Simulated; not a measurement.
## I(V) of Al(100) / 1 layer LiF / Al(100)

Aim: the current through Al(100) / 1 layer LiF / Al(100) against voltage, with the density solved under bias.

Calculated with an electronic-structure code; plane-wave DFT, PBE+D3(BJ), PAW files; relaxation of a short slab with its lowest layers held, in the first sound run; inputs show where later runs differ.

## (1) Starting point

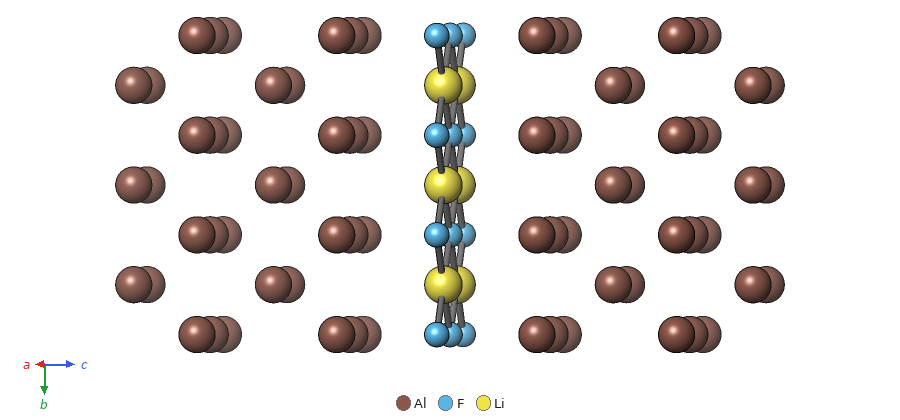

The starting structure, seen from the side, with the c axis across the page (aluminium brown, fluorine blue, lithium yellow). 2×3×1 cells are drawn. Some periodic images of atoms are drawn too.

The cell holds 10 atoms: 8 Al, 1 F and 1 Li. Its edges and angles: a = 2.862 Å, b = 2.862 Å, c = 32.944 Å, α = 90.0°, β = 90.0°, γ = 90.0°. It derives from LiF and Al. Vacuum lies along c.

Structure file:

```cif
data_structure
_symmetry_space_group_name_H-M 'P 1'
_symmetry_Int_Tables_number 1
_cell_length_a 2.8623
_cell_length_b 2.8623
_cell_length_c 32.9439
_cell_angle_alpha 90.000
_cell_angle_beta 90.000
_cell_angle_gamma 90.000
_cell_volume 269.91
loop_
_atom_site_label
_atom_site_type_symbol
_atom_site_fract_x
_atom_site_fract_y
_atom_site_fract_z
_atom_site_occupancy
Al1 Al 0.50000 0.50000 0.18213 1
Al2 Al 0.00000 0.00000 0.24357 1
Al3 Al 0.50000 0.50000 0.30500 1
Al4 Al 0.00000 0.00000 0.36644 1
F5 F 0.00000 0.00000 0.45447 1
Li6 Li 0.50000 0.50000 0.45447 1
Al7 Al 0.00000 0.00000 0.54250 1
Al8 Al 0.50000 0.50000 0.60393 1
Al9 Al 0.00000 0.00000 0.66537 1
Al10 Al 0.50000 0.50000 0.72681 1
```

## (2) Relaxing the junction's middle

The distances at the junction aren't known in advance. A short slab of four layers a side finds them cheaply; its lowest layers are held. D3(BJ) dispersion is added in case the barrier binds weakly; it also acts between the metal's atoms, where it tends to overbind.

File input.yaml:

```yaml
crystal:
  lattice:
    - [2.862347037, 0.0, 0.0]
    - [0.0, 2.862347037, 0.0]
    - [0.0, 0.0, 32.94391]
  atoms:
    - { symbol: Al, position: [0.5, 0.5, 0.1821277438] }
    - { symbol: Al, position: [0.0, 0.0, 0.2435650474] }
    - { symbol: Al, position: [0.5, 0.5, 0.305002351] }
    - { symbol: Al, position: [0.0, 0.0, 0.3664396546] }
    - { symbol: F, position: [0.0, 0.0, 0.4544680641] }
    - { symbol: Li, position: [0.5, 0.5, 0.4544680641] }
    - { symbol: Al, position: [0.0, 0.0, 0.5424964736] }
    - { symbol: Al, position: [0.5, 0.5, 0.6039337771] }
    - { symbol: Al, position: [0.0, 0.0, 0.6653710807] }
    - { symbol: Al, position: [0.5, 0.5, 0.7268083843] }
kpoints:
  mp_grid: { grid: [9, 9, 1] }
hamiltonian:
  xc: pbe
  dispersion: d3bj
scf:
  occupations: { method: fermi_dirac, width: 0.1 }
relax:
  f_tol: 0.03
  max_steps: 80
  constraints: [{ sites: [0, 1] }]
output:
  write_potential: true
  write_density: true
  volumetric_format: npy
```

The run is started by

```bash
dft run input.yaml --threads 8 --pin off --max-ram 14336MiB --backend cpu --events-out ev --progress --plain --runs-dir out
```

Numbers of over 12 decimals in the logs are rounded to 6 here.

Output:

```text
Warning: crystal.symmetry: narrowed to the stabiliser of the relax constraints — unitary ops 16 → 8; lowered at sites 0, 1, 8, 9 (the operations that carried what is held of a site onto what its image site leaves free; the constrained walk keeps no symmetry that its constraints do not admit)
Engine: dft, aarch64-unknown-linux-gnu
Pseudopotentials: kind: paw
Pseudopotential: Al, paw, valence charge 3, recommended cutoff 420 eV (normal), Al.paw
Pseudopotential: F, paw, valence charge 7, recommended cutoff 420 eV (normal), F.paw
Pseudopotential: Li, paw, valence charge 3, recommended cutoff 420 eV (normal), Li.paw
Functional definition: PBE
  parameter kappa = 0.804
  parameter beta = 0.066725
  exchange = pbe_x(kappa = kappa, mu = beta*pi^2/3)
  correlation = pbe_c(beta = beta)
Crystal: 10 atoms, lattice volume = 269.910 Å³
Basis set: ecut = 420 eV, 5283 PW (Γ), exchange–correlation on 40×40×450 points (8 copies of the dense FFT grid, shifted against one another)
Bands: 27, of which v1, the nominal top of the filled ones, is band 17 counted from 1 (16 counted from 0)
Symmetry: 8 space group operations
k-points: 15 of 81
Non-local potential: Al, projectors of the file, l = 0: 2, l = 1: 2, l = 2: 1
Non-local potential: F, projectors of the file, l = 0: 2, l = 1: 2, l = 2: 1
Non-local potential: Li, projectors of the file, l = 0: 3, l = 1: 2, l = 2: 1
PAW form: soft (Blöchl's): semilocal exchange-correlation on the pseudo side does not see the compensation charge
PAW one-centre angular grid: Al, 110 points (default); XC on 64 Gauss nodes
PAW one-centre angular grid: F, 110 points (default); XC on 64 Gauss nodes
PAW one-centre angular grid: Li, 110 points (default); XC on 64 Gauss nodes
Initial density: superposition of atomic densities (neutral atoms: chi_scale 0, normalization atom), corrected by the library's trained network
Initial wavefunctions: pseudopotential atomic-orbital guess
Functional: x = pbe(κ = 0.804, μ = 0.219515), c = pbe(β = 0.066725)
SCF iter   1: F=—  HF=-5316.350882 eV  |F-HF|=—  |Δ(HF+E_count)|=         —  Δρ=1.58e-3  dr2=1.54e-1  ethr=1.77e-3  ⟨swp⟩=9.7  Hψ=2560  notcnv=0  defer=1
preconditioner: auto → LDOS  [metal: Δε(μ)=0.039 eV  Ē_g=6.968 eV  σ=0.100 eV  W_gap=0.10  n_scr=20 (ndim 8)  ℏωp=12.4 eV  f_vac=0.321  D(μ)=5.68/eV (n_scr^D=20)  β→1.0]
SCF iter   2: F=—  HF=-5316.347322 eV  |F-HF|=—  |Δ(HF+E_count)|=   3.56e-3  Δρ=4.96e-4  dr2=6.73e-3  ethr=4.53e-4  ⟨swp⟩=1.5  Hψ=548  notcnv=0  defer=9
SCF iter   3: F=—  HF=-5316.347868 eV  |F-HF|=—  |Δ(HF+E_count)|=   5.45e-4  Δρ=2.34e-4  dr2=2.14e-4  ethr=1.98e-5  ⟨swp⟩=1.7  Hψ=479  notcnv=0  defer=9
SCF iter   4: F=—  HF=-5316.347871 eV  |F-HF|=—  |Δ(HF+E_count)|=   3.24e-6  Δρ=7.22e-5  dr2=2.75e-5  ethr=6.29e-7  ⟨swp⟩=2.1  Hψ=657  notcnv=0  defer=9
iter 5 did not close the SCF: its close was put off for the readings that it lacked (scf_convergence_deferred on its scf_iter line)
SCF iter   5: F=-5316.347867 eV  HF=-5316.347869 eV  |F-HF|=2.29e-6  |Δ(HF+E_count)|=   1.63e-6  Δρ=3.33e-5  dr2=3.23e-6  ethr=8.08e-8  ⟨swp⟩=2.1  Hψ=557  notcnv=0  defer=9
SCF iter   6: F=-5316.347869 eV  HF=-5316.347869 eV  |F-HF|=9.71e-8  |Δ(HF+E_count)|=   4.35e-8  Δρ=7.34e-6  dr2=2.19e-7  ethr=9.51e-9  ⟨swp⟩=9.7  Hψ=2999  notcnv=0
SCF 1 converged in 6 iterations: F = -5316.347869 eV  dr2 = 2.19e-7
  greatest PAW one-centre occupation: 1.000 electrons in one spin orbital (limit 2), on the Li atom at site 5 (counted from 0), in its partial waves of l = 0
relax step   1: F+E_penalty+E_count = -5316.34786928 eV  Δ(F+E_penalty+E_count) = +0.000e0 eV  max|allowed force component| = 6.045e-2 eV/Å  Δτ_max = 0.0000 Å  (6 SCF iters, dr2 threshold 2.25e-5 eV, accepted)
Initial density: handed on by an earlier stage of this run
Initial wavefunctions: those handed on with the density
iter 1 solved again at ethr=2.72e-4 eV; its pass at ethr=3.10e-3 eV (dr2=9.24e-2 eV) is discarded
SCF iter   1: F=—  HF=-5316.366418 eV  |F-HF|=—  |Δ(HF+E_count)|=         —  Δρ=1.85e-3  dr2=8.54e-2  ethr=2.72e-4  ⟨swp⟩=1.1  Hψ=1640  notcnv=0  defer=18
preconditioner: auto → LDOS  [metal: Δε(μ)=0.009 eV  Ē_g=6.916 eV  σ=0.100 eV  W_gap=0.02  n_scr=20 (ndim 8)  ℏωp=12.4 eV  f_vac=0.320  D(μ)=5.39/eV (n_scr^D=18)  β→1.0]
SCF iter   2: F=—  HF=-5316.358302 eV  |F-HF|=—  |Δ(HF+E_count)|=   8.12e-3  Δρ=7.22e-4  dr2=8.77e-3  ethr=2.51e-4  ⟨swp⟩=1.5  Hψ=436  notcnv=0  defer=18
SCF iter   3: F=—  HF=-5316.357792 eV  |F-HF|=—  |Δ(HF+E_count)|=   5.10e-4  Δρ=5.54e-4  dr2=1.30e-3  ethr=2.58e-5  ⟨swp⟩=2.1  Hψ=598  notcnv=0  defer=18
SCF iter   4: F=—  HF=-5316.357657 eV  |F-HF|=—  |Δ(HF+E_count)|=   1.35e-4  Δρ=1.94e-4  dr2=6.76e-5  ethr=3.83e-6  ⟨swp⟩=2.1  Hψ=588  notcnv=0  defer=18
SCF iter   5: F=—  HF=-5316.357991 eV  |F-HF|=—  |Δ(HF+E_count)|=   3.33e-4  Δρ=1.90e-5  dr2=3.21e-6  ethr=1.99e-7  ⟨swp⟩=2.2  Hψ=652  notcnv=0  defer=17
SCF iter   6: F=—  HF=-5316.357991 eV  |F-HF|=—  |Δ(HF+E_count)|=   3.47e-7  Δρ=6.24e-6  dr2=3.90e-7  ethr=9.43e-9  ⟨swp⟩=2.5  Hψ=617  notcnv=0  defer=17
SCF iter   7: F=-5316.357991 eV  HF=-5316.357991 eV  |F-HF|=1.76e-8  |Δ(HF+E_count)|=   1.08e-7  Δρ=1.58e-6  dr2=2.85e-8  ethr=2.94e-10  ⟨swp⟩=9.9  Hψ=2628  notcnv=0
SCF 2 converged in 7 iterations: F = -5316.357991 eV  dr2 = 2.85e-8
relax step   2: F+E_penalty+E_count = -5316.35799116 eV  Δ(F+E_penalty+E_count) = -1.012e-2 eV  max|allowed force component| = 3.694e-2 eV/Å  Δτ_max = 0.0875 Å  (7 SCF iters, accepted)
SCF iter   1: F=—  HF=-5316.370400 eV  |F-HF|=—  |Δ(HF+E_count)|=         —  Δρ=1.88e-3  dr2=2.20e-1  ethr=2.10e-3  ⟨swp⟩=3.9  Hψ=1152  notcnv=0  defer=21
preconditioner: auto → LDOS  [metal: Δε(μ)=0.032 eV  Ē_g=6.921 eV  σ=0.100 eV  W_gap=0.08  n_scr=20 (ndim 8)  ℏωp=12.4 eV  f_vac=0.319  D(μ)=4.68/eV (n_scr^D=18)  β→1.0]
SCF iter   2: F=—  HF=-5316.360920 eV  |F-HF|=—  |Δ(HF+E_count)|=   9.48e-3  Δρ=7.70e-4  dr2=1.40e-2  ethr=6.47e-4  ⟨swp⟩=1.3  Hψ=542  notcnv=0  defer=20
SCF iter   3: F=—  HF=-5316.360332 eV  |F-HF|=—  |Δ(HF+E_count)|=   5.87e-4  Δρ=3.54e-4  dr2=1.20e-3  ethr=4.12e-5  ⟨swp⟩=2.3  Hψ=569  notcnv=0  defer=20
SCF iter   4: F=—  HF=-5316.360252 eV  |F-HF|=—  |Δ(HF+E_count)|=   8.03e-5  Δρ=1.90e-4  dr2=7.43e-5  ethr=3.52e-6  ⟨swp⟩=2.1  Hψ=543  notcnv=0  defer=20
SCF iter   5: F=—  HF=-5316.360690 eV  |F-HF|=—  |Δ(HF+E_count)|=   4.38e-4  Δρ=2.56e-5  dr2=2.69e-6  ethr=2.18e-7  ⟨swp⟩=2.0  Hψ=633  notcnv=0  defer=20
SCF iter   6: F=—  HF=-5316.360690 eV  |F-HF|=—  |Δ(HF+E_count)|=   2.20e-7  Δρ=5.45e-6  dr2=3.09e-7  ethr=7.92e-9  ⟨swp⟩=2.5  Hψ=610  notcnv=0  defer=20
SCF iter   7: F=-5316.360690 eV  HF=-5316.360690 eV  |F-HF|=1.20e-8  |Δ(HF+E_count)|=   1.22e-7  Δρ=1.20e-6  dr2=2.30e-8  ethr=2.94e-10  ⟨swp⟩=9.9  Hψ=2592  notcnv=0
SCF 3 converged in 7 iterations: F = -5316.360690 eV  dr2 = 2.30e-8
relax step   3: F+E_penalty+E_count = -5316.36068993 eV  Δ(F+E_penalty+E_count) = -2.699e-3 eV  max|allowed force component| = 2.387e-2 eV/Å  Δτ_max = 0.0895 Å  (7 SCF iters, accepted)
NSCF: frozen V_eff on 15 k-points
the band table was solved once a step of the walk had ended and its energy, with any forces and stress, was formed, with the checks that follow a solve (3082 applications of the Hamiltonian). They found nothing against the state; the energy, forces and stress were not computed again (output.eigenvalues in the input reference)
WARN: The input density's exchange-correlation potential varies sharply where the density is thin. Do not read a vacuum level from v_tot or v_xc, or from such a field of the output density. On a cell that repeats whose density bears no net charge and no dipole along the vacuum's axis use v_es (v_loc + v_h of the components); under efield.dipole_correction with no amplitude use v_es + v_field, which holds any external [...]
SCF converged after 7 iterations
Free energy (F): -5316.360690 eV
Harris-Foulkes:  -5316.360690 eV  (|F-HF|=1.20e-8)
Internal energy: -5316.209154 eV  (E = F + TS)
E sigma→0 (E₀):  -5316.284922 eV
Entropy (-TS):   -0.151535 eV (-15.154 meV/atom)
Fermi energy:    2.394074 eV
--- Per-component energies (eV) ---
  E_band       = -188.286237
  E_kinetic    = 399.363295
  E_local      = -14932.028431  (includes V_loc(G=0)·N_el)
  E_nonlocal   = 123.756969
  E_hartree    = 7334.270498
  E_xc         = -402.983216
  E_vxc        = -340.458123  (∫ρ·V_xc dr)
  E_paw        = -3959.495216  (= ΣΔE_a)
  E_vpaw       = -107.447492  (= ΣTr[D̂ρ^β])
  E_aug_tail   = 0.002119  (compensation charges beyond the density's cutoff)
  E_ewald      = 6123.294769
  E_disp       = -2.389943  (pairwise vdW)
  E_smearing   = -0.151535  (= −TS)
  E_closure    = -0.000000  (closes the sum)
  Σ components = -5316.360690   (vs F -5316.360690, Δ=0.00e0)
--- Forces (eV/Å), atoms counted from 1 ---
  atom   1  Al    -0.00000000    -0.00000000    -0.10225160
  atom   2  Al     0.00000000     0.00000000     0.09899031
  atom   3  Al     0.00000000    -0.00000000     0.01598646
  atom   4  Al    -0.00000000     0.00000000    -0.02387034
  atom   5  F     -0.00000000     0.00000000    -0.00018590
  atom   6  Li    -0.00000000     0.00000000    -0.00075032
  atom   7  Al     0.00000000     0.00000000     0.02255880
  atom   8  Al    -0.00000000    -0.00000000    -0.00844538
  atom   9  Al     0.00000000    -0.00000000     0.02135614
  atom  10  Al    -0.00000000     0.00000000    -0.02337916
  max |Σ_I F_I| component: 9.00e-6 eV/Å
--- Band table (eV; the first three rows and the last of 15) ---
  k-point 0: bands = [... 13 lower, 0.2617, 0.7210, 3.6879, 4.0820, 6.0403, 6.3592, 7.0194, 7.8777, ... 6 higher]
  k-point 1: bands = [... 13 lower, 0.4777, 0.9007, 3.8932, 4.2609, 5.3756, 5.4442, 6.2407, 6.5007, ... 6 higher]
  k-point 2: bands = [... 13 lower, 1.1071, 1.4427, 2.3491, 2.4237, 3.5588, 3.6162, 4.5372, 4.8614, ... 6 higher]
  k-point 14: bands = [... 13 lower, 1.4661, 1.5358, 2.0145, 2.0184, 2.6560, 2.7252, 2.9216, 2.9732, ... 6 higher]
--- Relaxed structure (3 steps of the walk, 3 accepted, 0 SCFs on fresh bases) ---
  F+E_penalty+E_count = -5316.36068993 eV   max|allowed force component| = 2.387e-2 eV/Å
  atoms:
    - { symbol: Al, position: [0.5, 0.5, 0.182128] }
    - { symbol: Al, position: [0.0, 0.0, 0.243565] }
    - { symbol: Al, position: [0.5, 0.5, 0.307196] }
    - { symbol: Al, position: [7.50754639195095e-18, 0.0, 0.369797] }
    - { symbol: F, position: [-1.9212347892061626e-18, 0, 0.453609] }
    - { symbol: Li, position: [0.5, 0.5, 0.453591] }
    - { symbol: Al, position: [-1.2013246037194426e-17, 0.0, 0.537124] }
    - { symbol: Al, position: [0.5, 0.5, 0.600080] }
    - { symbol: Al, position: [-1.992505179144962e-18, 0, 0.664480] }
    - { symbol: Al, position: [0.5, 0.5, 0.727554] }
```

Wall time 8.8 s (8 threads of Arm Neoverse N1, shared host); peak memory 0.69 GiB; 58 s of CPU time.

Relaxation path:

```csv
step,energy less that of the first step (eV),largest force component (eV/Å)
1,0.0000,0.0605
2,-0.0101,0.0369
3,-0.0128,0.0239
```

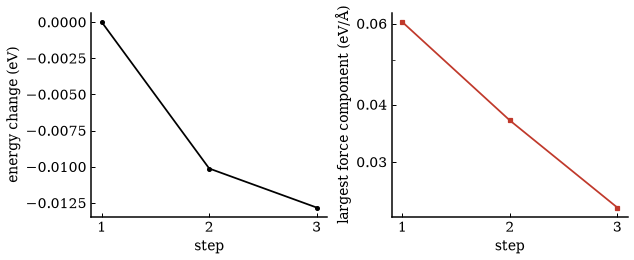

Energy and largest force along the relaxation.

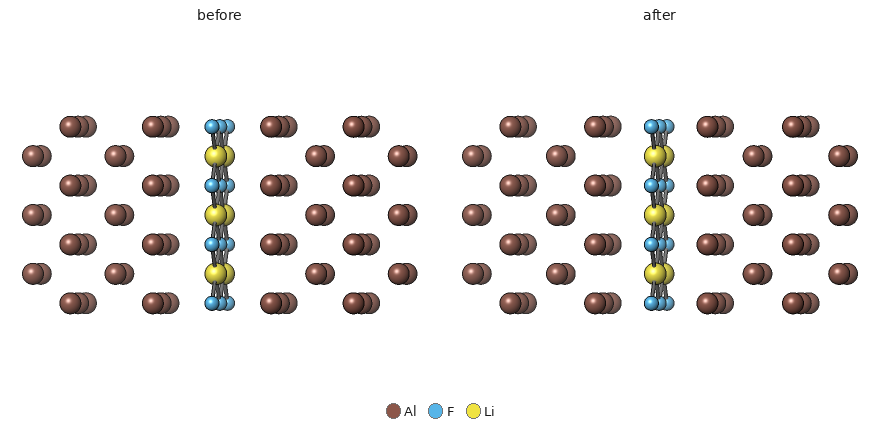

Before and after, at one scale.

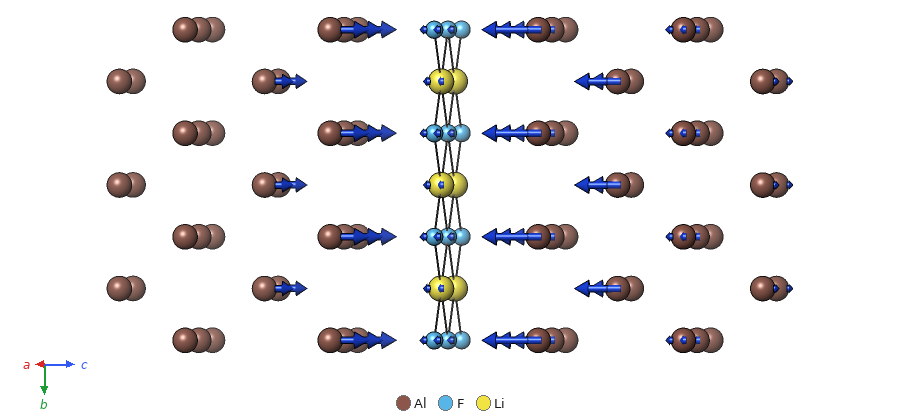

Displacements in the relaxation, exaggerated; the longest in the cell stands for 0.18 Å. 2×3×1 cells are drawn. Some periodic images of atoms are drawn too.

The atoms that moved most (Å):

```
atom     dx     dy      dz  length
 Al7  0.000  0.000  -0.177   0.177
 Al8  0.000  0.000  -0.127   0.127
 Al4  0.000  0.000   0.111   0.111
 Al3  0.000  0.000   0.072   0.072
 Al9  0.000  0.000  -0.029   0.029
 Li6  0.000  0.000  -0.029   0.029
  F5  0.000  0.000  -0.028   0.028
Al10  0.000  0.000   0.025   0.025
```

This step gave:

* free energy: -5316.3607 eV
* energy at zero smearing: -5316.2849 eV
* Fermi energy: 2.394 eV

The largest force component on a free atom ends at 0.024 eV/Å, under the tolerance of 0.03, after 3 steps.

(Continued in part 2 of 2.)

[Logs are printed without paths, hosts, clocks, repeated set-up lines and the standing remarks that a program may print on its own settings, such as how far it seeks lower states.]

[Hosts, paths, dates, database ids (printed as entryN), source tags and the programs' standing remarks are cut or masked in the printed files.]
